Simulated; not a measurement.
CH4F3Si: molecular dynamics (part 1 of 3)

- system: CH4F3Si, multiplicity 2
- method: UKS PBE0-D4/6-31G*

It belongs to a series of runs on one base structure; here: dynamics from the highest image of the converged band. Figures and captions count atoms from 1; the log counts them from 0 in places.

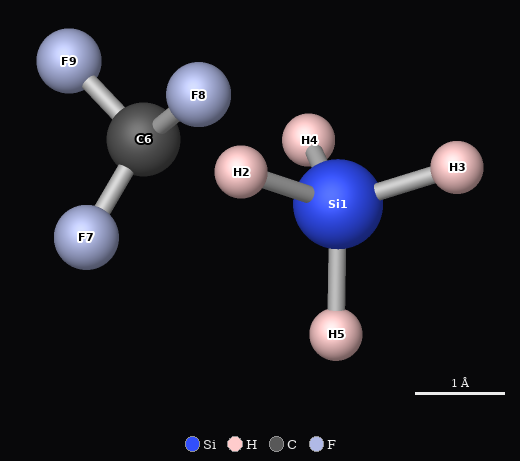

*The input geometry (ball-and-stick view, seen at a tilt; atoms are numbered from 1 in the order of the input).*

Bond lengths as drawn: C–F 1.32 Å and H–Si 1.49 to 1.61 Å.

Key numbers:

```json
{"quantity": "outcome", "value": "finished"}
{"quantity": "mean temperature over the second half", "value": "453 K"}
{"quantity": "trajectory", "value": "200 steps, 100 fs"}
{"quantity": "ensemble", "value": "nve"}
{"quantity": "temperature in the input", "value": "300.0 K"}
{"quantity": "time step", "value": "0.5 fs"}
{"quantity": "potential energy (last step)", "value": "−17114.9416 eV"}
{"quantity": "mean-field energy (last step)", "value": "−17114.8604 eV"}
{"quantity": "⟨S²⟩ (last step)", "value": "0.752"}
{"quantity": "largest force (length of the vector) (last step)", "value": "1.120 eV/Å"}
{"quantity": "hardware", "value": "2 threads of Arm Neoverse V1, 24 GiB of memory available, shared host"}
{"quantity": "wall time", "value": "10 min (CPU time 20 min)"}
{"quantity": "peak memory", "value": "0.24 GiB"}
```

So short a trajectory is not equilibrated.

Input file:
```yaml
crystal:
  periodic: [false, false, false]
  atoms:
    - { symbol: Si, position_ang: [0.00027, -4.0e-06, -0.02811] }
    - { symbol: H, position_ang: [7.1e-05, -6.7e-05, 1.578318] }
    - { symbol: H, position_ang: [1.408385, 0.001589, -0.509884] }
    - { symbol: H, position_ang: [-0.705046, 1.218635, -0.510133] }
    - { symbol: H, position_ang: [-0.702322, -1.220171, -0.510247] }
    - { symbol: C, position_ang: [9.0e-06, -4.3e-05, 3.194116] }
    - { symbol: F, position_ang: [-0.679246, -1.054592, 3.616514] }
    - { symbol: F, position_ang: [1.252929, -0.060978, 3.616454] }
    - { symbol: F, position_ang: [-0.57365, 1.115529, 3.616374] }
magnetization:
  spin_polarized: true
  initial_magnetization: 1
basis:
  gaussian: { orbitals: "6-31G*" }
hamiltonian:
  xc: pbe0
  dispersion: d4
md:
  timestep: 0.5
  n_steps: 200
  ensemble: nve
  temperature: 300.0
  initial_velocities: maxwell_boltzmann
  seed: 2599
```

Launch command:
```bash
dft run input.yaml --threads 2 --pin off --max-ram 3072MiB --backend cpu --events-out ev --progress --plain --runs-dir out
```

Output:
```
Engine: dft, aarch64-unknown-linux-gnu
Functional definition: PBE0
  parameter a = 0.25
  parameter kappa = 0.804
  parameter beta = 0.06672455060314922
  exchange = (1 - a)*pbe_x(kappa = kappa, mu = beta*pi^2/3) + a*exact_x
  correlation = pbe_c(beta = beta)
883 factors; integrals over basis functions are off by at most 6.5e-4 eV
mean field evaluation 1: about -17112.8692 eV, gradient 2.3e1 eV
mean field evaluation 2: about -17111.4691 eV, gradient 3.3e1 eV
mean field evaluation 4: about -17114.6724 eV, gradient 4.3e-1 eV
mean field evaluation 8: about -17114.7021 eV, gradient 5.8e-2 eV
mean field evaluation 16: about -17114.7021 eV, gradient 2.0e-5 eV
mean field -17114.70211272 eV, -628.9537018808 hartree, gradient 2.0e-5 eV, S^2 0.756892; 0 other end points of the search recorded, 0 dependent functions left out
the calculation of the forces begins
reference -17114.70213413 eV, -628.9537026676 hartree; 26, 25 occupied and 61, 62 virtual orbitals, 883 factors
md step     0: t =     0.00 fs  T =   300.0 K  F+E_penalty+E_count = -17114.80678948 eV  E_kin = 0.271446 eV  conserved = -17114.53534348 eV  (28 SCF iters)
these checks for a lower state are left out or cut short: starts, cluster_reference, orbital_swaps, neighbouring_geometries, increment
883 factors; integrals over basis functions are off by at most 6.5e-4 eV
mean field -17114.70057886 eV, -628.9536455126 hartree, gradient 2.4e-5 eV, S^2 0.756903; 0 other end points of the search recorded, 0 dependent functions left out
the calculation of the forces begins
reference -17114.70060026 eV, -628.9536462989 hartree; 26, 25 occupied and 61, 62 virtual orbitals, 883 factors
md step     1: t =     0.50 fs  T =   298.2 K  F+E_penalty+E_count = -17114.80519368 eV  E_kin = 0.269862 eV  conserved = -17114.53533154 eV  (25 SCF iters)
[... from here on the SCF iterations and repeated set-up lines of each step are left out, up to the last step ...]
md step     2: t =     1.00 fs  T =   293.1 K  F+E_penalty+E_count = -17114.80051647 eV  E_kin = 0.265216 eV  conserved = -17114.53530049 eV  (25 SCF iters)
md step     3: t =     1.50 fs  T =   285.1 K  F+E_penalty+E_count = -17114.79323918 eV  E_kin = 0.257984 eV  conserved = -17114.53525524 eV  (26 SCF iters)
md step     4: t =     2.00 fs  T =   275.0 K  F+E_penalty+E_count = -17114.78406941 eV  E_kin = 0.248867 eV  conserved = -17114.53520224 eV  (26 SCF iters)
md step     5: t =     2.50 fs  T =   263.8 K  F+E_penalty+E_count = -17114.77383890 eV  E_kin = 0.238690 eV  conserved = -17114.53514905 eV  (27 SCF iters)
md step     6: t =     3.00 fs  T =   252.3 K  F+E_penalty+E_count = -17114.76338520 eV  E_kin = 0.228282 eV  conserved = -17114.53510272 eV  (26 SCF iters)
md step     7: t =     3.50 fs  T =   241.3 K  F+E_penalty+E_count = -17114.75344130 eV  E_kin = 0.218373 eV  conserved = -17114.53506839 eV  (26 SCF iters)
md step     8: t =     4.00 fs  T =   231.5 K  F+E_penalty+E_count = -17114.74455507 eV  E_kin = 0.209507 eV  conserved = -17114.53504833 eV  (27 SCF iters)
md step     9: t =     4.50 fs  T =   223.3 K  F+E_penalty+E_count = -17114.73705270 eV  E_kin = 0.202011 eV  conserved = -17114.53504179 eV  (27 SCF iters)
md step    10: t =     5.00 fs  T =   216.6 K  F+E_penalty+E_count = -17114.73104844 eV  E_kin = 0.196003 eV  conserved = -17114.53504570 eV  (26 SCF iters)
md step    11: t =     5.50 fs  T =   211.6 K  F+E_penalty+E_count = -17114.72649188 eV  E_kin = 0.191436 eV  conserved = -17114.53505568 eV  (26 SCF iters)
md step    12: t =     6.00 fs  T =   208.0 K  F+E_penalty+E_count = -17114.72323589 eV  E_kin = 0.188169 eV  conserved = -17114.53506714 eV  (26 SCF iters)
md step    13: t =     6.50 fs  T =   205.6 K  F+E_penalty+E_count = -17114.72110754 eV  E_kin = 0.186031 eV  conserved = -17114.53507637 eV  (26 SCF iters)
md step    14: t =     7.00 fs  T =   204.3 K  F+E_penalty+E_count = -17114.71996661 eV  E_kin = 0.184885 eV  conserved = -17114.53508126 eV  (26 SCF iters)
md step    15: t =     7.50 fs  T =   204.1 K  F+E_penalty+E_count = -17114.71974191 eV  E_kin = 0.184661 eV  conserved = -17114.53508121 eV  (28 SCF iters)
md step    16: t =     8.00 fs  T =   204.9 K  F+E_penalty+E_count = -17114.72044305 eV  E_kin = 0.185366 eV  conserved = -17114.53507674 eV  (27 SCF iters)
md step    17: t =     8.50 fs  T =   206.8 K  F+E_penalty+E_count = -17114.72214976 eV  E_kin = 0.187080 eV  conserved = -17114.53507001 eV  (27 SCF iters)
md step    18: t =     9.00 fs  T =   209.9 K  F+E_penalty+E_count = -17114.72498024 eV  E_kin = 0.189917 eV  conserved = -17114.53506341 eV  (28 SCF iters)
md step    19: t =     9.50 fs  T =   214.4 K  F+E_penalty+E_count = -17114.72904831 eV  E_kin = 0.193988 eV  conserved = -17114.53506049 eV  (28 SCF iters)
md step    20: t =    10.00 fs  T =   220.3 K  F+E_penalty+E_count = -17114.73441187 eV  E_kin = 0.199347 eV  conserved = -17114.53506455 eV  (27 SCF iters)
md step    21: t =    10.50 fs  T =   227.6 K  F+E_penalty+E_count = -17114.74102337 eV  E_kin = 0.205946 eV  conserved = -17114.53507734 eV  (29 SCF iters)
md step    22: t =    11.00 fs  T =   236.1 K  F+E_penalty+E_count = -17114.74869438 eV  E_kin = 0.213594 eV  conserved = -17114.53510019 eV  (27 SCF iters)
md step    23: t =    11.50 fs  T =   245.3 K  F+E_penalty+E_count = -17114.75707880 eV  E_kin = 0.221947 eV  conserved = -17114.53513209 eV  (27 SCF iters)
md step    24: t =    12.00 fs  T =   254.8 K  F+E_penalty+E_count = -17114.76568737 eV  E_kin = 0.230517 eV  conserved = -17114.53517001 eV  (27 SCF iters)
md step    25: t =    12.50 fs  T =   263.8 K  F+E_penalty+E_count = -17114.77393482 eV  E_kin = 0.238726 eV  conserved = -17114.53520930 eV  (27 SCF iters)
md step    26: t =    13.00 fs  T =   271.8 K  F+E_penalty+E_count = -17114.78121605 eV  E_kin = 0.245972 eV  conserved = -17114.53524437 eV  (28 SCF iters)
md step    27: t =    13.50 fs  T =   278.2 K  F+E_penalty+E_count = -17114.78699873 eV  E_kin = 0.251730 eV  conserved = -17114.53526825 eV  (27 SCF iters)
md step    28: t =    14.00 fs  T =   282.5 K  F+E_penalty+E_count = -17114.79092063 eV  E_kin = 0.255644 eV  conserved = -17114.53527677 eV  (27 SCF iters)
md step    29: t =    14.50 fs  T =   284.7 K  F+E_penalty+E_count = -17114.79286130 eV  E_kin = 0.257594 eV  conserved = -17114.53526774 eV  (27 SCF iters)
md step    30: t =    15.00 fs  T =   284.8 K  F+E_penalty+E_count = -17114.79297634 eV  E_kin = 0.257735 eV  conserved = -17114.53524165 eV  (27 SCF iters)
md step    31: t =    15.50 fs  T =   283.5 K  F+E_penalty+E_count = -17114.79168194 eV  E_kin = 0.256479 eV  conserved = -17114.53520337 eV  (26 SCF iters)
md step    32: t =    16.00 fs  T =   281.2 K  F+E_penalty+E_count = -17114.78958420 eV  E_kin = 0.254424 eV  conserved = -17114.53516006 eV  (26 SCF iters)
md step    33: t =    16.50 fs  T =   278.8 K  F+E_penalty+E_count = -17114.78736914 eV  E_kin = 0.252249 eV  conserved = -17114.53512003 eV  (26 SCF iters)
md step    34: t =    17.00 fs  T =   276.9 K  F+E_penalty+E_count = -17114.78567400 eV  E_kin = 0.250583 eV  conserved = -17114.53509086 eV  (26 SCF iters)
md step    35: t =    17.50 fs  T =   276.2 K  F+E_penalty+E_count = -17114.78496867 eV  E_kin = 0.249891 eV  conserved = -17114.53507779 eV  (26 SCF iters)
md step    36: t =    18.00 fs  T =   276.7 K  F+E_penalty+E_count = -17114.78547388 eV  E_kin = 0.250391 eV  conserved = -17114.53508251 eV  (26 SCF iters)
md step    37: t =    18.50 fs  T =   278.5 K  F+E_penalty+E_count = -17114.78713478 eV  E_kin = 0.252032 eV  conserved = -17114.53510271 eV  (26 SCF iters)
md step    38: t =    19.00 fs  T =   281.3 K  F+E_penalty+E_count = -17114.78965480 eV  E_kin = 0.254522 eV  conserved = -17114.53513288 eV  (26 SCF iters)
md step    39: t =    19.50 fs  T =   284.5 K  F+E_penalty+E_count = -17114.79257892 eV  E_kin = 0.257413 eV  conserved = -17114.53516585 eV  (26 SCF iters)
md step    40: t =    20.00 fs  T =   287.6 K  F+E_penalty+E_count = -17114.79540436 eV  E_kin = 0.260210 eV  conserved = -17114.53519453 eV  (26 SCF iters)
md step    41: t =    20.50 fs  T =   290.1 K  F+E_penalty+E_count = -17114.79769219 eV  E_kin = 0.262479 eV  conserved = -17114.53521332 eV  (26 SCF iters)
md step    42: t =    21.00 fs  T =   291.7 K  F+E_penalty+E_count = -17114.79915655 eV  E_kin = 0.263938 eV  conserved = -17114.53521883 eV  (26 SCF iters)
md step    43: t =    21.50 fs  T =   292.3 K  F+E_penalty+E_count = -17114.79971729 eV  E_kin = 0.264507 eV  conserved = -17114.53521072 eV  (29 SCF iters)
md step    44: t =    22.00 fs  T =   292.1 K  F+E_penalty+E_count = -17114.79950905 eV  E_kin = 0.264318 eV  conserved = -17114.53519071 eV  (26 SCF iters)
md step    45: t =    22.50 fs  T =   291.4 K  F+E_penalty+E_count = -17114.79885301 eV  E_kin = 0.263690 eV  conserved = -17114.53516272 eV  (26 SCF iters)
md step    46: t =    23.00 fs  T =   290.7 K  F+E_penalty+E_count = -17114.79819717 eV  E_kin = 0.263065 eV  conserved = -17114.53513174 eV  (27 SCF iters)
md step    47: t =    23.50 fs  T =   290.6 K  F+E_penalty+E_count = -17114.79803789 eV  E_kin = 0.262935 eV  conserved = -17114.53510314 eV  (26 SCF iters)
md step    48: t =    24.00 fs  T =   291.5 K  F+E_penalty+E_count = -17114.79883328 eV  E_kin = 0.263751 eV  conserved = -17114.53508220 eV  (26 SCF iters)
md step    49: t =    24.50 fs  T =   293.8 K  F+E_penalty+E_count = -17114.80091918 eV  E_kin = 0.265846 eV  conserved = -17114.53507334 eV  (26 SCF iters)
md step    50: t =    25.00 fs  T =   297.7 K  F+E_penalty+E_count = -17114.80443936 eV  E_kin = 0.269360 eV  conserved = -17114.53507953 eV  (26 SCF iters)
md step    51: t =    25.50 fs  T =   303.0 K  F+E_penalty+E_count = -17114.80930102 eV  E_kin = 0.274200 eV  conserved = -17114.53510148 eV  (27 SCF iters)
md step    52: t =    26.00 fs  T =   309.5 K  F+E_penalty+E_count = -17114.81516586 eV  E_kin = 0.280029 eV  conserved = -17114.53513637 eV  (26 SCF iters)
md step    53: t =    26.50 fs  T =   316.4 K  F+E_penalty+E_count = -17114.82148770 eV  E_kin = 0.286309 eV  conserved = -17114.53517911 eV  (27 SCF iters)
md step    54: t =    27.00 fs  T =   323.1 K  F+E_penalty+E_count = -17114.82759465 eV  E_kin = 0.292372 eV  conserved = -17114.53522261 eV  (26 SCF iters)
md step    55: t =    27.50 fs  T =   328.9 K  F+E_penalty+E_count = -17114.83280909 eV  E_kin = 0.297551 eV  conserved = -17114.53525770 eV  (26 SCF iters)
md step    56: t =    28.00 fs  T =   333.0 K  F+E_penalty+E_count = -17114.83659044 eV  E_kin = 0.301315 eV  conserved = -17114.53527551 eV  (26 SCF iters)
md step    57: t =    28.50 fs  T =   335.3 K  F+E_penalty+E_count = -17114.83867070 eV  E_kin = 0.303401 eV  conserved = -17114.53526986 eV  (26 SCF iters)
md step    58: t =    29.00 fs  T =   335.9 K  F+E_penalty+E_count = -17114.83914965 eV  E_kin = 0.303911 eV  conserved = -17114.53523891 eV  (26 SCF iters)
md step    59: t =    29.50 fs  T =   335.2 K  F+E_penalty+E_count = -17114.83852038 eV  E_kin = 0.303334 eV  conserved = -17114.53518653 eV  (25 SCF iters)
md step    60: t =    30.00 fs  T =   334.3 K  F+E_penalty+E_count = -17114.83760690 eV  E_kin = 0.302485 eV  conserved = -17114.53512239 eV  (26 SCF iters)
md step    61: t =    30.50 fs  T =   334.2 K  F+E_penalty+E_count = -17114.83741564 eV  E_kin = 0.302356 eV  conserved = -17114.53505917 eV  (25 SCF iters)
md step    62: t =    31.00 fs  T =   335.9 K  F+E_penalty+E_count = -17114.83893201 eV  E_kin = 0.303922 eV  conserved = -17114.53501046 eV  (25 SCF iters)
md step    63: t =    31.50 fs  T =   340.3 K  F+E_penalty+E_count = -17114.84290704 eV  E_kin = 0.307919 eV  conserved = -17114.53498809 eV  (25 SCF iters)
md step    64: t =    32.00 fs  T =   347.8 K  F+E_penalty+E_count = -17114.84968510 eV  E_kin = 0.314688 eV  conserved = -17114.53499700 eV  (25 SCF iters)
md step    65: t =    32.50 fs  T =   358.2 K  F+E_penalty+E_count = -17114.85912234 eV  E_kin = 0.324087 eV  conserved = -17114.53503554 eV  (25 SCF iters)
md step    66: t =    33.00 fs  T =   370.8 K  F+E_penalty+E_count = -17114.87060930 eV  E_kin = 0.335513 eV  conserved = -17114.53509630 eV  (28 SCF iters)
md step    67: t =    33.50 fs  T =   384.6 K  F+E_penalty+E_count = -17114.88318711 eV  E_kin = 0.348019 eV  conserved = -17114.53516802 eV  (24 SCF iters)
md step    68: t =    34.00 fs  T =   398.4 K  F+E_penalty+E_count = -17114.89572399 eV  E_kin = 0.360486 eV  conserved = -17114.53523831 eV  (25 SCF iters)
md step    69: t =    34.50 fs  T =   410.9 K  F+E_penalty+E_count = -17114.90710778 eV  E_kin = 0.371811 eV  conserved = -17114.53529651 eV  (25 SCF iters)
md step    70: t =    35.00 fs  T =   421.2 K  F+E_penalty+E_count = -17114.91641355 eV  E_kin = 0.381078 eV  conserved = -17114.53533540 eV  (25 SCF iters)
md step    71: t =    35.50 fs  T =   428.4 K  F+E_penalty+E_count = -17114.92301906 eV  E_kin = 0.387667 eV  conserved = -17114.53535174 eV  (25 SCF iters)
md step    72: t =    36.00 fs  T =   432.5 K  F+E_penalty+E_count = -17114.92665829 eV  E_kin = 0.391312 eV  conserved = -17114.53534602 eV  (25 SCF iters)
md step    73: t =    36.50 fs  T =   433.3 K  F+E_penalty+E_count = -17114.92741597 eV  E_kin = 0.392094 eV  conserved = -17114.53532169 eV  (25 SCF iters)
md step    74: t =    37.00 fs  T =   431.5 K  F+E_penalty+E_count = -17114.92567550 eV  E_kin = 0.390392 eV  conserved = -17114.53528385 eV  (24 SCF iters)
md step    75: t =    37.50 fs  T =   427.5 K  F+E_penalty+E_count = -17114.92203696 eV  E_kin = 0.386798 eV  conserved = -17114.53523883 eV  (24 SCF iters)
md step    76: t =    38.00 fs  T =   422.2 K  F+E_penalty+E_count = -17114.91721813 eV  E_kin = 0.382025 eV  conserved = -17114.53519264 eV  (25 SCF iters)
md step    77: t =    38.50 fs  T =   416.4 K  F+E_penalty+E_count = -17114.91195342 eV  E_kin = 0.376802 eV  conserved = -17114.53515123 eV  (25 SCF iters)
md step    78: t =    39.00 fs  T =   410.9 K  F+E_penalty+E_count = -17114.90689821 eV  E_kin = 0.371778 eV  conserved = -17114.53511989 eV  (25 SCF iters)
md step    79: t =    39.50 fs  T =   406.1 K  F+E_penalty+E_count = -17114.90254754 eV  E_kin = 0.367445 eV  conserved = -17114.53510230 eV  (25 SCF iters)
md step    80: t =    40.00 fs  T =   402.4 K  F+E_penalty+E_count = -17114.89917801 eV  E_kin = 0.364078 eV  conserved = -17114.53509995 eV  (25 SCF iters)
md step    81: t =    40.50 fs  T =   399.8 K  F+E_penalty+E_count = -17114.89682153 eV  E_kin = 0.361709 eV  conserved = -17114.53511241 eV  (26 SCF iters)
md step    82: t =    41.00 fs  T =   398.0 K  F+E_penalty+E_count = -17114.89527593 eV  E_kin = 0.360139 eV  conserved = -17114.53513646 eV  (25 SCF iters)
md step    83: t =    41.50 fs  T =   396.8 K  F+E_penalty+E_count = -17114.89415832 eV  E_kin = 0.358991 eV  conserved = -17114.53516684 eV  (26 SCF iters)
md step    84: t =    42.00 fs  T =   395.4 K  F+E_penalty+E_count = -17114.89299473 eV  E_kin = 0.357800 eV  conserved = -17114.53519514 eV  (26 SCF iters)
md step    85: t =    42.50 fs  T =   393.6 K  F+E_penalty+E_count = -17114.89134161 eV  E_kin = 0.356128 eV  conserved = -17114.53521365 eV  (25 SCF iters)
md step    86: t =    43.00 fs  T =   390.9 K  F+E_penalty+E_count = -17114.88891041 eV  E_kin = 0.353695 eV  conserved = -17114.53521568 eV  (26 SCF iters)
md step    87: t =    43.50 fs  T =   387.3 K  F+E_penalty+E_count = -17114.88567404 eV  E_kin = 0.350477 eV  conserved = -17114.53519724 eV  (26 SCF iters)
md step    88: t =    44.00 fs  T =   383.2 K  F+E_penalty+E_count = -17114.88192579 eV  E_kin = 0.346767 eV  conserved = -17114.53515892 eV  (26 SCF iters)
md step    89: t =    44.50 fs  T =   379.3 K  F+E_penalty+E_count = -17114.87826790 eV  E_kin = 0.343162 eV  conserved = -17114.53510639 eV  (27 SCF iters)
md step    90: t =    45.00 fs  T =   376.3 K  F+E_penalty+E_count = -17114.87552207 eV  E_kin = 0.340472 eV  conserved = -17114.53504983 eV  (26 SCF iters)
md step    91: t =    45.50 fs  T =   375.3 K  F+E_penalty+E_count = -17114.87457277 eV  E_kin = 0.339572 eV  conserved = -17114.53500116 eV  (25 SCF iters)
md step    92: t =    46.00 fs  T =   377.1 K  F+E_penalty+E_count = -17114.87617811 eV  E_kin = 0.341206 eV  conserved = -17114.53497229 eV  (25 SCF iters)
md step    93: t =    46.50 fs  T =   382.2 K  F+E_penalty+E_count = -17114.88078874 eV  E_kin = 0.345818 eV  conserved = -17114.53497117 eV  (25 SCF iters)
md step    94: t =    47.00 fs  T =   390.6 K  F+E_penalty+E_count = -17114.88842386 eV  E_kin = 0.353424 eV  conserved = -17114.53500024 eV  (24 SCF iters)
md step    95: t =    47.50 fs  T =   401.8 K  F+E_penalty+E_count = -17114.89863381 eV  E_kin = 0.363578 eV  conserved = -17114.53505581 eV  (25 SCF iters)
md step    96: t =    48.00 fs  T =   414.9 K  F+E_penalty+E_count = -17114.91055820 eV  E_kin = 0.375429 eV  conserved = -17114.53512891 eV  (24 SCF iters)
md step    97: t =    48.50 fs  T =   428.7 K  F+E_penalty+E_count = -17114.92306452 eV  E_kin = 0.387857 eV  conserved = -17114.53520765 eV  (25 SCF iters)
md step    98: t =    49.00 fs  T =   441.7 K  F+E_penalty+E_count = -17114.93493275 eV  E_kin = 0.399653 eV  conserved = -17114.53527987 eV  (25 SCF iters)
md step    99: t =    49.50 fs  T =   452.8 K  F+E_penalty+E_count = -17114.94504543 eV  E_kin = 0.409710 eV  conserved = -17114.53533548 eV  (25 SCF iters)
md step   100: t =    50.00 fs  T =   461.1 K  F+E_penalty+E_count = -17114.95254691 eV  E_kin = 0.417179 eV  conserved = -17114.53536786 eV  (25 SCF iters)
md step   101: t =    50.50 fs  T =   465.9 K  F+E_penalty+E_count = -17114.95694841 eV  E_kin = 0.421573 eV  conserved = -17114.53537508 eV  (25 SCF iters)
```
